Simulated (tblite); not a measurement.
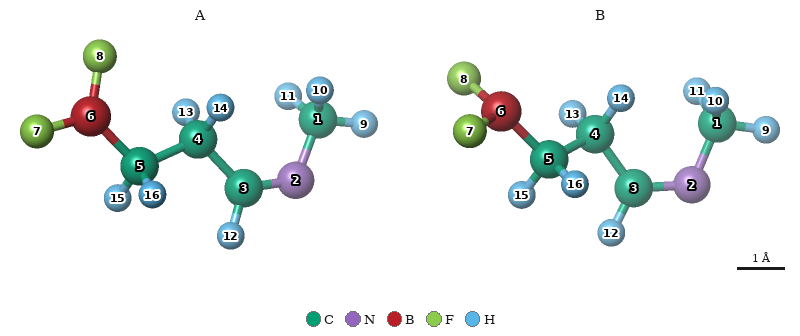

Two geometries of C4H8BF2N, drawn at one scale. One is the start of a relaxation, the other its converged end. The picture is a ball-and-stick view, seen at a tilt.

Level of theory: tblite 0.8.0, GFN2-xTB geometry optimisation, gas phase. 

**Which of the two is the end point?**

Structure A is the relaxed one. After 143 geometry steps the energy has fallen by 30.9 kcal/mol. The atom that moves furthest after the best rigid fit is F8 (1.19 Å). By element the largest moves are F 1.19 Å, H 0.64 Å, C 0.37 Å, B 0.28 Å, N 0.13 Å. Among the contacts that change: B6–F7 1.471 → 1.318 Å, B6–F8 1.447 → 1.318 Å, C1–H9 1.127 → 1.089 Å, N2–C3 1.292 → 1.256 Å. Among the angles between lasting bonds that change: C3–C4–C5 103.8° → 113.0°, C5–B6–F7 113.8° → 122.5°, C1–N2–C3 114.6° → 121.0°. Groups turn about C3–C4 by about 30°.

Timing: the GFN2-xTB geometry optimisation behind this (16 atoms in its input) took 1.4 s of wall time on one thread of Arm Neoverse N1, with a peak memory of 0.18 GiB. The host was shared with other jobs, which can slow a run.
